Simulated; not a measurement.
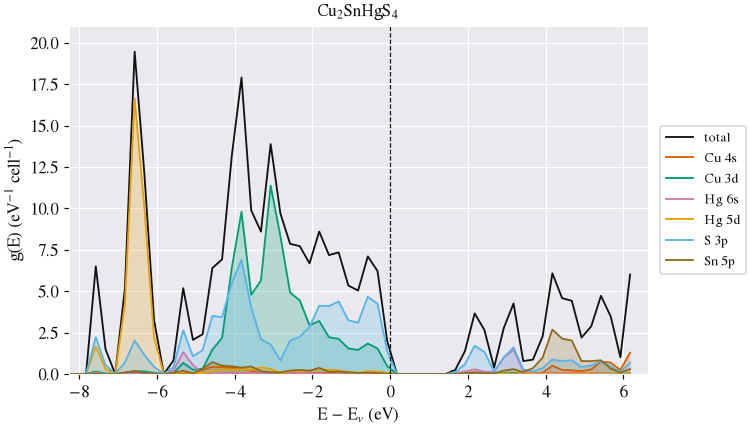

Density of states. Energies are counted from the top of the valence band. The partial curves are projected on Löwdin-orthogonalised atomic shells.

Structure: Cu₂SnHgS₄, space group P1 (No. 1), 8 atoms in the cell, a distorted cell.

Computed with an electronic-structure code: DFT with r2SCAN, PAW plane waves, Ueff = 5.73 eV on Cu d, spin-polarised, 4×4×3 k mesh, 500 eV cutoff, Fermi-Dirac smearing of 0.1 eV.

Metal or insulator, going by the density of states?

There is a gap; over the k points computed it is 1.53 eV.

Where is the centre of the Cu 3d band?

Over the range shown, the centre of the Cu 3d weight lies 2.9 eV below the valence-band top, and the shell is essentially full.

The atoms aren't at rest in this cell (largest force 0.4 eV/Å), so the relaxed material can differ. The run started without moments. Spin-orbit coupling is left out, which matters for Hg.

Timing: the run behind this (8 atoms in its input) took 40 s of wall time on one thread (processor not recorded). The program was a development build.
